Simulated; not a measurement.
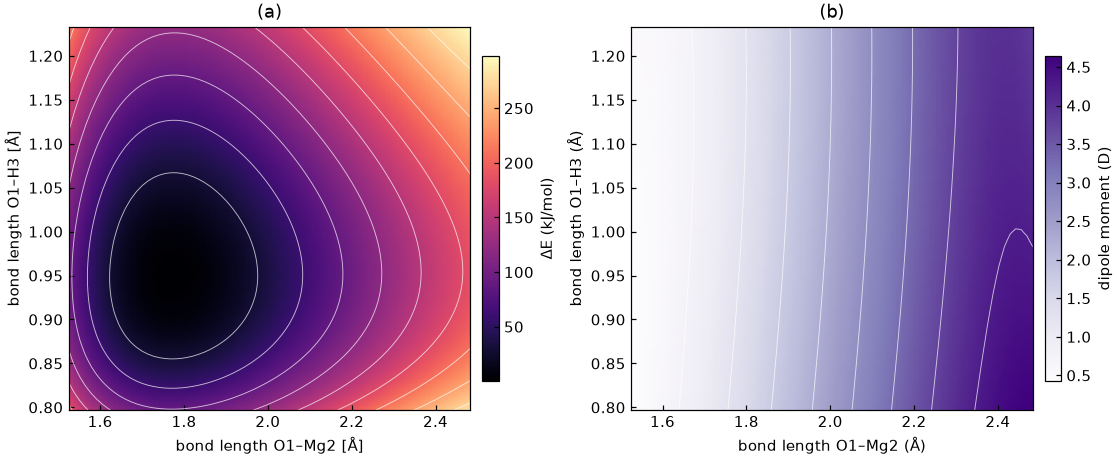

HMgO, SMILES [OH][Mg], spin multiplicity 2. First axis: bond length O1–Mg2. Second axis: bond length O1–H3. Nothing is relaxed (all other coordinates rigid). The grid has 15 × 15 points. Points are written as (first, second). Energies are in kJ/mol, from the relaxed molecule at the same level. All numbers below come from an electronic-structure code, UKS PBE0-D4/def2-TZVP.

Panel (a) is the energy; panel (b) is the computed dipole moment, in D.

In the figure: a smooth colour map with a few white contour lines. Between grid points the surface is interpolated.

How does the dipole moment vary over the map, and what is it at the lowest grid point?

Leaving out the highest fifth of the energies, it runs from 0.42 D at (1.525 Å, 0.828 Å) to 4.38 D at (2.414 Å, 0.890 Å). At the lowest grid point, (1.799 Å, 0.953 Å), it is 1.33 D.

```csv
"bond length O1–H3 ↓, bond length O1–Mg2 →",1.525,1.594,1.662,1.730,1.799,1.867,1.936,2.004,2.072,2.141,2.209,2.278,2.346,2.414,2.483
1.233,0.54,0.57,0.73,0.96,1.25,1.57,1.91,2.26,2.61,2.97,3.31,3.64,3.90,4.01,3.85
1.202,0.53,0.56,0.72,0.96,1.25,1.56,1.91,2.25,2.61,2.97,3.31,3.64,3.90,4.03,3.88
1.171,0.52,0.56,0.71,0.95,1.25,1.56,1.91,2.25,2.61,2.97,3.32,3.64,3.91,4.05,3.92
1.139,0.51,0.55,0.71,0.95,1.25,1.57,1.91,2.26,2.61,2.98,3.32,3.65,3.93,4.08,3.97
1.108,0.50,0.54,0.71,0.96,1.25,1.58,1.92,2.27,2.62,2.98,3.33,3.67,3.94,4.11,4.02
1.077,0.49,0.54,0.71,0.96,1.26,1.59,1.93,2.28,2.64,3.00,3.35,3.68,3.96,4.14,4.07
1.046,0.48,0.54,0.72,0.97,1.28,1.60,1.94,2.29,2.65,3.01,3.36,3.70,3.99,4.17,4.13
1.015,0.47,0.54,0.73,0.99,1.29,1.61,1.96,2.31,2.67,3.03,3.38,3.72,4.01,4.21,4.19
0.984,0.46,0.54,0.74,1.00,1.31,1.63,1.98,2.33,2.69,3.05,3.40,3.74,4.04,4.25,4.25
0.953,0.45,0.54,0.75,1.02,1.33,1.65,2.00,2.35,2.71,3.07,3.43,3.77,4.07,4.29,4.31
0.921,0.44,0.55,0.76,1.04,1.35,1.68,2.03,2.38,2.74,3.10,3.45,3.80,4.10,4.33,4.38
0.890,0.43,0.55,0.78,1.06,1.37,1.70,2.05,2.40,2.76,3.13,3.48,3.83,4.14,4.38,4.44
0.859,0.43,0.56,0.80,1.08,1.40,1.73,2.08,2.43,2.79,3.16,3.51,3.86,4.18,4.42,4.51
0.828,0.42,0.58,0.82,1.11,1.43,1.76,2.11,2.46,2.82,3.19,3.55,3.90,4.22,4.47,4.58
0.797,0.42,0.59,0.84,1.13,1.45,1.79,2.14,2.50,2.86,3.22,3.58,3.93,4.26,4.52,4.65
```

Timing: the run behind this (3 atoms in its input) took 7.1 min of wall time on one thread of Arm Neoverse V1. The command was `dft run input.yaml --threads 1 --pin off --max-ram 2560MiB --backend cpu --events-out ev --progress --plain --runs-dir out`. The host was shared with other jobs. The program was a development build.
